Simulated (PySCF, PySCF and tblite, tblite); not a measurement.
# C₃H₆BBrN₂: a path driven as rotation about a bond, and NMR exchange

How fast is rotation about a bond in C₃H₆BBrN₂ (`CCNB(Br)C#N`), and when do the exchanging lines merge?

Programs: PySCF 2.14.0 with density-fitted response routines of our own, and tblite 0.8.0. All values are computed, except where a source is named. Atoms count from 0 throughout.

## 1. The starting structure

13 atoms, charge 0, multiplicity 1; geometry from: force field or distance geometry start.

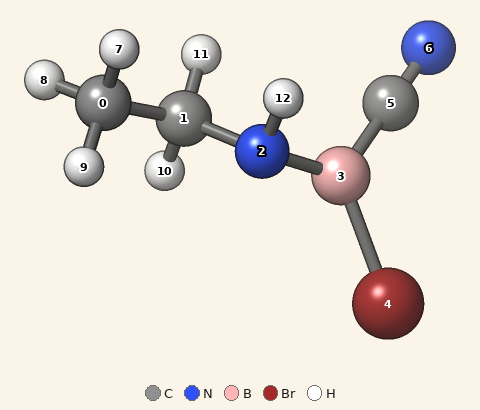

The starting geometry (carbon grey, nitrogen blue, boron pink, bromine red, hydrogen white), atoms numbered.

## 2. GFN2-xTB relaxation, start minimum

What the job is given:

```
{"job": {"xc": "GFN2-xTB", "basis": "xTB", "kind": "relax"}, "charge": 0, "multiplicity": 1}
C     -1.962900     0.493600     0.130300
C     -0.611200     0.045500    -0.380200
N      0.287200    -0.237300     0.769800
B      1.607300    -0.810700     0.275100
Br     2.159600    -2.642400     0.897200
C      2.578100     0.027700    -0.554200
N      3.316800     0.668900    -1.183900
H     -1.865700     1.440700     0.719500
H     -2.639400     0.679200    -0.731200
H     -2.426600    -0.289500     0.779600
H     -0.755300    -0.882000    -0.981300
H     -0.181300     0.836100    -1.017100
H      0.488900     0.670900     1.258700
```

On the command line:

```
OMP_NUM_THREADS=1 python ens_run.py task.json out
```

This one command runs the whole study; its stages follow in the order run.

The program printed:

```text
step      E/eV     max force
  0    -560.92755    2.006
  1    -561.03722    5.052
  2    -561.17934    1.380
  3    -561.24161    0.710
  4    -561.26895    0.287
  5    -561.27673    0.259
  6    -561.28205    0.187
  7    -561.28616    0.178
  8    -561.29027    0.192
  9    -561.29482    0.219
 10    -561.29945    0.189
 11    -561.30408    0.178
 12    -561.30826    0.165
 13    -561.31149    0.161
 14    -561.31381    0.123
 15    -561.31632    0.156
 16    -561.32199    0.296
 17    -561.31751    1.585
 18    -561.34007    0.574
 19    -561.35955    0.522
 20    -561.32966    2.306
 21    -561.38280    0.784
 22    -561.39059    0.967
 23    -561.40761    1.577
 24    -561.41775    1.530
 25    -561.45287    1.501
 26    -561.46366    1.527
 27    -561.47605    1.707
 28    -561.48740    1.967
 29    -561.49675    2.238
 30    -561.51029    2.477
 31    -561.53193    2.679
 32    -561.55509    2.682
 33    -561.58435    2.570
 34    -561.61481    2.291
 35    -561.63683    2.207
 36    -561.66997    2.081
 37    -561.71881    2.225
 38    -561.76259    2.556
 39    -561.79545    2.627
 40    -561.83361    2.480
 41    -561.88072    1.930
 42    -561.93333    1.662
 43    -561.99160    1.136
 44    -562.01931    1.020
 45    -562.04580    1.054
 46    -562.06781    1.131
 47    -562.08738    1.478
 48    -562.11105    1.232
 49    -562.14999    1.027
 50    -562.19671    0.465
 51    -562.21415    0.589
 52    -562.24482    0.841
 53    -562.26280    0.595
 54    -562.30171    0.406
 55    -562.32736    0.919
 56    -562.35135    0.955
 57    -562.36055    0.656
 58    -562.36810    0.500
 59    -562.37355    0.473
 60    -562.37953    0.262
 61    -562.38359    0.459
 62    -562.38951    0.313
 63    -562.39475    0.392
 64    -562.39815    0.138
 65    -562.40004    0.205
 66    -562.40192    0.125
 67    -562.40345    0.159
 68    -562.40457    0.083
 69    -562.40523    0.078
 70    -562.40587    0.095
 71    -562.40667    0.108
 72    -562.40765    0.116
 73    -562.40838    0.111
 74    -562.40884    0.099
 75    -562.40918    0.085
 76    -562.40957    0.068
 77    -562.40996    0.056
 78    -562.41023    0.051
 79    -562.41041    0.054
 80    -562.41066    0.081
 81    -562.41103    0.071
 82    -562.41147    0.063
 83    -562.41190    0.046
 84    -562.41225    0.046
 85    -562.41256    0.043
 86    -562.41282    0.035
 87    -562.41301    0.046
 88    -562.41318    0.070
 89    -562.41340    0.093
 90    -562.41376    0.115
 91    -562.41423    0.097
 92    -562.41462    0.036
 93    -562.41482    0.028
 94    -562.41495    0.027
 95    -562.41507    0.027
 96    -562.41517    0.029
 97    -562.41526    0.026
 98    -562.41535    0.034
 99    -562.41547    0.042
100    -562.41557    0.035
101    -562.41563    0.020
102    -562.41568    0.019
103    -562.41574    0.031
104    -562.41586    0.055
105    -562.41606    0.080
106    -562.41635    0.086
107    -562.41669    0.063
108    -562.41710    0.070
109    -562.41776    0.084
110    -562.41898    0.126
111    -562.42093    0.164
112    -562.42360    0.179
113    -562.42745    0.329
114    -562.41835    1.064
115    -562.43187    0.210
116    -562.42948    0.803
117    -562.43624    0.141
118    -562.43873    0.167
119    -562.44211    0.314
120    -562.44462    0.162
121    -562.44629    0.276
122    -562.44744    0.180
123    -562.45089    0.159
124    -562.45146    0.551
125    -562.45518    0.224
126    -562.45697    0.166
127    -562.45961    0.186
128    -562.46391    0.142
129    -562.46539    0.102
130    -562.45671    0.753
131    -562.46767    0.103
132    -562.46857    0.097
133    -562.46956    0.159
134    -562.47059    0.129
135    -562.47120    0.063
136    -562.47206    0.119
137    -562.47247    0.070
138    -562.47264    0.048
139    -562.47281    0.019
140    -562.47286    0.033
141    -562.47297    0.036
142    -562.47308    0.033
143    -562.47322    0.040
144    -562.47335    0.034
145    -562.47348    0.039
146    -562.47362    0.037
147    -562.47376    0.039
148    -562.47387    0.028
149    -562.47395    0.027
150    -562.47402    0.028
151    -562.47408    0.031
152    -562.47412    0.032
153    -562.47415    0.029
154    -562.47417    0.025
155    -562.47420    0.017
156    -562.47424    0.021
157    -562.47428    0.021
158    -562.47433    0.017
159    -562.47437    0.017
160    -562.47440    0.015
161    -562.47443    0.017
162    -562.47445    0.012
163    -562.47446    0.005
164    -562.47446    0.005
165    -562.47447    0.006
166    -562.47447    0.007
167    -562.47447    0.005
168    -562.47447    0.003
```

Relaxing gained 1.547 eV and moved the atoms by 0.86 Å on average (rms).

## 3. Relaxed scan, rotation

What the job is given:

```
{"job": {"xc": "GFN2-xTB", "basis": "xTB", "coordinate": [["t", [4, 3, 2, 1], 0.25], ["t", [4, 3, 2, 12], 0.25], ["t", [5, 3, 2, 1], 0.25], ["t", [5, 3, 2, 12], 0.25]], "kind": "drive"}, "charge": 0, "multiplicity": 1}
C     -1.693751     0.732195     0.071139
C     -0.711395    -0.309701    -0.454225
N      0.291053    -0.634412     0.542056
B      1.652848    -0.437822     0.467536
Br     2.751875    -0.925771     1.938124
C      2.295195     0.164675    -0.781301
N      2.792784     0.619015    -1.709861
H     -1.169221     1.648888     0.330561
H     -2.433907     0.958738    -0.690610
H     -2.208658     0.362478     0.955712
H     -1.251644    -1.223641    -0.726998
H     -0.201443     0.068117    -1.343230
H     -0.118122    -1.022272     1.383368
```

The program printed:

```text
point  coordinate     E/eV
  0     14.000     -562.42591
  1     28.200     -562.28412
  2     42.500     -562.06066
  3     57.300     -561.78137
  4     72.600     -561.48436
  5     89.100     -561.27734
  6    106.800     -561.47637
  7    122.300     -561.74494
  8    137.100     -562.04400
  9    151.500     -562.26890
 10    165.700     -562.40696
 11    179.900     -562.45320
```

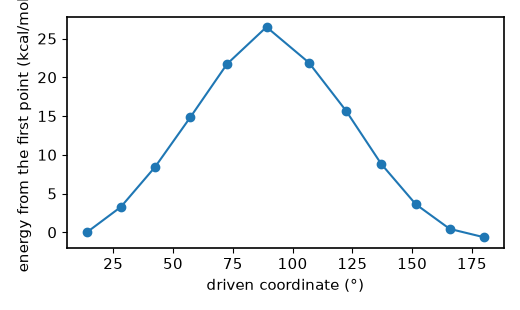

Energy along the scan.

## 4. Nudged elastic band, leg 1

Changed since step 3:

```diff
@@ -1,2 +1,2 @@
-{"job": {"xc": "GFN2-xTB", "basis": "xTB", "coordinate": [["t", [4, 3, 2, 1], 0.25], ["t", [4, 3, 2, 12], 0.25], ["t", [5, 3, 2, 1], 0.25], ["t", [5, 3, 2, 12], 0.25]], "kind": "drive"}, "charge": 0, "multiplicity": 1}
+{"job": {"xc": "GFN2-xTB", "basis": "xTB", "kind": "neb"}, "charge": 0, "multiplicity": 1}
 C     -1.693751     0.732195     0.071139
```

The program printed:

```text
image   E - E0 / eV
  0       0.0000
  1       0.3188
  2       1.1658
  3       0.6526
  4       0.2200
  5       0.0699
  6       0.0194
```

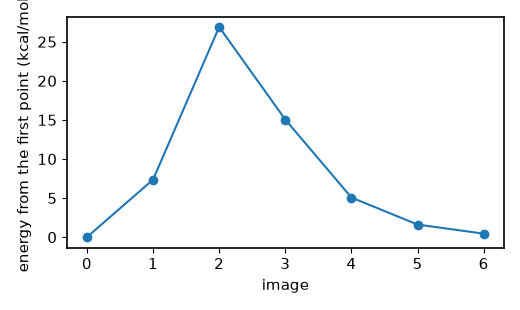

Energy along the band.

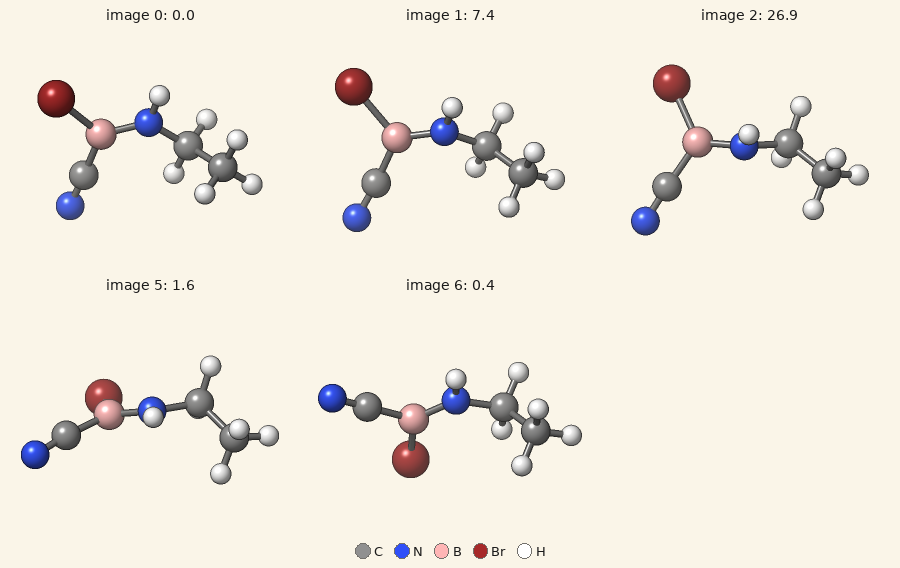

Images along the band, with energies in kcal/mol.

## 5. Saddle search, leg 1

What the job is given:

```
{"job": {"xc": "GFN2-xTB", "basis": "xTB", "kind": "saddle"}, "charge": 0, "multiplicity": 1}
C     -1.844230     0.652507    -0.100369
C     -0.801514    -0.452628    -0.206727
N      0.384011    -0.088627     0.559666
B      1.712308    -0.499443     0.243972
Br     2.348325    -2.267984     0.536903
C      2.687296     0.505235    -0.373998
N      3.380092     1.284900    -0.854434
H     -1.402721     1.603387    -0.388331
H     -2.684388     0.440610    -0.755603
H     -2.209378     0.735145     0.921099
H     -1.227540    -1.408451     0.137164
H     -0.499904    -0.575630    -1.250144
H      0.157643     0.070981     1.530802
```

The program printed:

```text
step      E/eV     max force
  0    -561.30862   0.0334
  1    -561.31536   0.2763
  2    -561.31199   0.0601
  3    -561.31455   0.0728
  4    -561.31668   0.0401
  5    -561.31849   0.2026
  6    -561.31753   0.0163
  7    -561.31867   0.0142
  8    -561.32013   0.0293
  9    -561.32144   0.0293
 10    -561.32292   0.0695
 11    -561.32212   0.0085
 12    -561.32293   0.0191
 13    -561.32362   0.0208
 14    -561.32416   0.0230
 15    -561.32455   0.0207
 16    -561.32482   0.0244
 17    -561.32484   0.0060
 18    -561.32484   0.0017
lowest wavenumbers (cm-1): -379.2 46.4 91.9 103.3 156.6 223.0
```

Point group C1; 1 imaginary mode, 379i cm⁻¹, carried by H12, C5, C1, N2. It was not shown to link both ends.

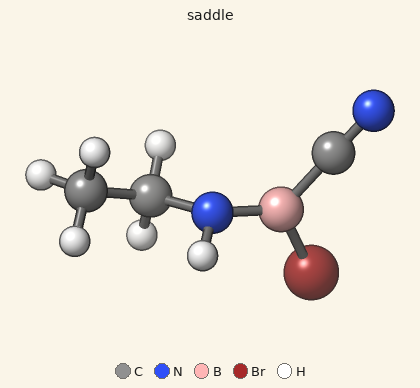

The saddle point.

## 6. Saddle search, leg 1

What the job is given:

```
{"job": {"xc": "GFN2-xTB", "basis": "xTB", "kind": "saddle"}, "charge": 0, "multiplicity": 1}
C     -1.763332     0.648688    -0.082835
C     -0.740666    -0.464252    -0.250817
N      0.320438    -0.386847     0.758674
B      1.683653    -0.579120     0.355116
Br     2.592281    -2.154335     0.852517
C      2.438565     0.447927    -0.495367
N      2.970000     1.283245    -1.078419
H     -1.292236     1.624044    -0.187340
H     -2.540006     0.561478    -0.837397
H     -2.228092     0.586738     0.899082
H     -1.233048    -1.440089    -0.147555
H     -0.303167    -0.416321    -1.256431
H      0.095610     0.288842     1.470773
```

The program printed:

```text
step      E/eV     max force
  0    -561.27734   0.2005
  1    -561.26967   0.0991
  2    -561.27544   0.2953
  3    -561.27317   0.0806
  4    -561.27706   0.1516
  5    -561.27471   0.0304
  6    -561.27710   0.0667
  7    -561.27544   0.0159
  8    -561.27690   0.0152
  9    -561.27866   0.0289
 10    -561.28004   0.0539
 11    -561.28208   0.0495
 12    -561.28530   0.1303
 13    -561.28336   0.0252
 14    -561.28537   0.0440
 15    -561.28744   0.0550
 16    -561.28941   0.0358
 17    -561.29241   0.0725
 18    -561.29059   0.0228
 19    -561.29233   0.0301
 20    -561.29397   0.0353
 21    -561.29545   0.0282
 22    -561.29773   0.0418
 23    -561.29978   0.0510
 24    -561.30157   0.0525
 25    -561.30344   0.0489
 26    -561.30575   0.0430
 27    -561.30829   0.0758
 28    -561.31022   0.0746
 29    -561.31285   0.0676
 30    -561.31571   0.1220
 31    -561.31438   0.0187
 32    -561.31619   0.0307
 33    -561.31791   0.0328
 34    -561.31950   0.0396
 35    -561.32094   0.0304
 36    -561.32263   0.0448
 37    -561.32380   0.0689
 38    -561.32454   0.0660
 39    -561.32479   0.0378
 40    -561.32484   0.0211
 41    -561.32484   0.0014
lowest wavenumbers (cm-1): -379.2 46.4 91.9 103.2 156.6 223.0
```

Point group C1; 1 imaginary mode, 379i cm⁻¹, carried by H12, C5, C1, N2. It was not shown to link both ends.

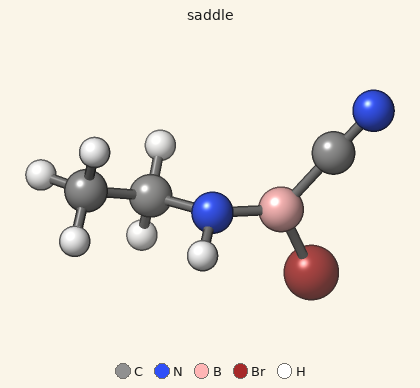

The saddle point.

## 7. Saddle search, other pyramid

What the job is given:

```
{"job": {"xc": "GFN2-xTB", "basis": "xTB", "kind": "saddle"}, "charge": 0, "multiplicity": 1}
C     -1.257765     1.429620     1.723514
C      0.223920     1.174561     1.495974
N      0.407463     0.131335     0.486841
B      1.705663    -0.427817     0.255516
Br     2.132804    -2.232542     0.684335
C      2.819172     0.396570    -0.389447
N      3.667802     0.995061    -0.879099
H     -1.756593     0.505623     2.003816
H     -1.389409     2.157684     2.519313
H     -1.722468     1.815741     0.818465
H      0.725660     2.112992     1.205441
H      0.685816     0.819197     2.421579
H     -0.121891     0.366113    -0.344387
```

The program printed:

```text
step      E/eV     max force
  0    -561.29729   0.4181
  1    -561.31773   0.3535
  2    -561.31729   0.4940
  3    -561.31581   0.5251
  4    -561.31591   0.3769
  5    -561.31839   0.1882
  6    -561.31845   0.1486
  7    -561.31869   0.0541
  8    -561.31870   0.0171
  9    -561.31872   0.0024
lowest wavenumbers (cm-1): -390.8 42.2 81.7 110.9 170.3 223.5
```

Point group C1; 1 imaginary mode, 391i cm⁻¹, carried by H12, C5, C1. It was not shown to link both ends.

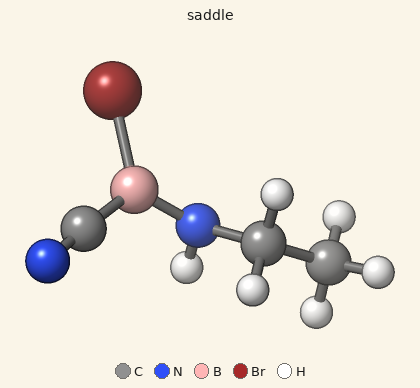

The saddle point.

## 8. Shieldings, start: PBE0/pcSseg-1

What the job is given:

```
{"job": {"kind": "nmr", "xc": "PBE0", "basis": "pcSseg-1", "pop": false}, "charge": 0, "multiplicity": 1}
C     -1.693751     0.732195     0.071139
C     -0.711395    -0.309701    -0.454225
N      0.291053    -0.634412     0.542056
B      1.652848    -0.437822     0.467536
Br     2.751875    -0.925771     1.938124
C      2.295195     0.164675    -0.781301
N      2.792784     0.619015    -1.709861
H     -1.169221     1.648888     0.330561
H     -2.433907     0.958738    -0.690610
H     -2.208658     0.362478     0.955712
H     -1.251644    -1.223641    -0.726998
H     -0.201443     0.068117    -1.343230
H     -0.118122    -1.022272     1.383368
```

The program printed:

```text
coarse grid: 53128 points
cycle   1  E = -2825.5670097934  dE = -3.919e-01  |g| = 7.907e-01  |ddm| = 3.321e+00
cycle   2  E = -2825.4936507835  dE =  7.336e-02  |g| = 7.971e-01  |ddm| = 7.654e-01
cycle   3  E = -2825.5699497157  dE = -7.630e-02  |g| = 4.749e-01  |ddm| = 6.596e-01
cycle   4  E = -2825.6170363599  dE = -4.709e-02  |g| = 8.360e-02  |ddm| = 2.653e-01
cycle   5  E = -2825.6182368218  dE = -1.200e-03  |g| = 2.713e-02  |ddm| = 6.961e-02
cycle   6  E = -2825.6183977715  dE = -1.609e-04  |g| = 7.003e-03  |ddm| = 2.160e-02
cycle   7  E = -2825.6184080405  dE = -1.027e-05  |g| = 1.210e-03  |ddm| = 5.481e-03
cycle   8  E = -2825.6184083515  dE = -3.110e-07  |g| = 3.261e-04  |ddm| = 1.015e-03
final grid: 112128 points
cycle   9  E = -2825.6183817615  dE = -2.492e-08  |g| = 4.454e-04  |ddm| = 1.256e-03
cycle  10  E = -2825.6183816558  dE =  1.057e-07  |g| = 8.354e-04  |ddm| = 7.471e-04
cycle  11  E = -2825.6183817965  dE = -1.407e-07  |g| = 1.684e-04  |ddm| = 4.961e-04
cycle  12  E = -2825.6183818026  dE = -6.108e-09  |g| = 1.031e-05  |ddm| = 1.069e-04
cycle  13  E = -2825.6183818026  dE = -1.683e-11  |g| = 4.019e-06  |ddm| = 1.125e-05
converged SCF energy = -2825.6183818026

GIAO shielding tensors (ppm)
atom      isotropic    diamagn.    paramagn.     s11        s22        s33       span
  0 C      166.009     248.193     -82.184    149.269    162.556    186.201     36.933
  1 C      140.556     245.500    -104.944    116.823    136.020    168.824     52.001
  2 N      105.167     323.118    -217.950    -14.147    148.396    181.253    195.401
  3 B       76.212     193.155    -116.942     39.148     86.203    103.286     64.137
  4 Br    2412.884    3123.026    -710.142   1953.539   2543.595   2741.518    787.979
  5 C       61.909     261.670    -199.762    -57.679    -49.995    293.400    351.079
  6 N      -93.891     337.294    -431.185   -274.179   -251.210    243.717    517.895
  7 H       30.406      30.591      -0.184     26.607     29.307     35.306      8.699
  8 H       30.420      28.985       1.435     26.181     27.226     37.853     11.672
  9 H       30.540      29.891       0.649     26.778     28.829     36.013      9.235
 10 H       28.406      29.925      -1.518     23.059     27.813     34.347     11.287
 11 H       27.799      32.334      -4.535     23.072     29.081     31.245      8.172
 12 H       26.910      32.581      -5.671     20.490     28.684     31.555     11.066
```

Wall time 16 s (1 thread of Arm Neoverse V2, shared host); peak memory 0.85 GiB.

Key values: HOMO -8.18 eV, LUMO -1.46 eV; dipole 4.85 D.

## 9. Shieldings, saddle of leg 1: PBE0/pcSseg-1

What the job is given:

```
{"job": {"kind": "nmr", "xc": "PBE0", "basis": "pcSseg-1", "pop": false}, "charge": 0, "multiplicity": 1}
C     -1.944146     0.563155    -0.034075
C     -0.744267    -0.336771    -0.284360
N      0.407463     0.131335     0.486841
B      1.705663    -0.427817     0.255516
Br     2.132804    -2.232542     0.684335
C      2.819172     0.396570    -0.389447
N      3.667802     0.995061    -0.879099
H     -1.693082     1.593866    -0.270229
H     -2.777014     0.250519    -0.658009
H     -2.251240     0.509457     1.008499
H     -1.000678    -1.380869    -0.037543
H     -0.466762    -0.299877    -1.341719
H      0.144286     0.237911     1.459290
```

The program printed:

```text
coarse grid: 53128 points
cycle   1  E = -2825.5082665171  dE = -4.075e-01  |g| = 8.237e-01  |ddm| = 3.317e+00
cycle   2  E = -2825.4089960443  dE =  9.927e-02  |g| = 8.938e-01  |ddm| = 9.626e-01
cycle   3  E = -2825.5240317440  dE = -1.150e-01  |g| = 4.749e-01  |ddm| = 7.776e-01
cycle   4  E = -2825.5700656182  dE = -4.603e-02  |g| = 1.085e-01  |ddm| = 2.754e-01
cycle   5  E = -2825.5723507995  dE = -2.285e-03  |g| = 2.438e-02  |ddm| = 1.026e-01
cycle   6  E = -2825.5724721100  dE = -1.213e-04  |g| = 6.548e-03  |ddm| = 2.823e-02
cycle   7  E = -2825.5724821353  dE = -1.003e-05  |g| = 1.493e-03  |ddm| = 6.548e-03
cycle   8  E = -2825.5724825545  dE = -4.192e-07  |g| = 4.034e-04  |ddm| = 1.349e-03
final grid: 112128 points
cycle   9  E = -2825.5725088661  dE =  2.285e-08  |g| = 5.992e-04  |ddm| = 1.202e-03
cycle  10  E = -2825.5725086804  dE =  1.858e-07  |g| = 1.101e-03  |ddm| = 1.260e-03
cycle  11  E = -2825.5725089281  dE = -2.477e-07  |g| = 2.376e-04  |ddm| = 7.781e-04
cycle  12  E = -2825.5725089398  dE = -1.169e-08  |g| = 1.551e-05  |ddm| = 1.535e-04
cycle  13  E = -2825.5725089399  dE = -5.593e-11  |g| = 3.698e-06  |ddm| = 1.686e-05
converged SCF energy = -2825.5725089399

GIAO shielding tensors (ppm)
atom      isotropic    diamagn.    paramagn.     s11        s22        s33       span
  0 C      166.259     246.182     -79.923    150.847    161.006    186.924     36.078
  1 C      143.251     245.468    -102.217    114.871    146.907    167.976     53.105
  2 N      192.006     323.038    -131.032    123.989    199.717    252.311    128.322
  3 B       50.341     191.715    -141.375      2.086     54.479     94.457     92.371
  4 Br    1870.021    3123.403   -1253.382    921.577   2187.140   2501.345   1579.768
  5 C       58.687     260.468    -201.781    -60.987    -54.656    291.706    352.693
  6 N      -98.302     336.785    -435.088   -301.815   -207.160    214.068    515.883
  7 H       30.110      29.445       0.665     26.067     28.292     35.972      9.906
  8 H       30.307      28.097       2.210     26.052     27.347     37.522     11.470
  9 H       30.475      29.442       1.034     26.633     28.924     35.868      9.235
 10 H       28.438      30.165      -1.727     22.341     29.930     33.044     10.703
 11 H       29.054      31.123      -2.069     24.381     29.086     33.696      9.315
 12 H       31.718      33.259      -1.541     24.583     30.582     39.987     15.404
```

Run time: 16 s. Hardware: 1 thread of Arm Neoverse V2, shared host; peak memory 0.86 GiB.

This run: HOMO -7.32 eV, LUMO -2.84 eV; dipole 4.21 D.

(Part 1 of 2 ends here.)
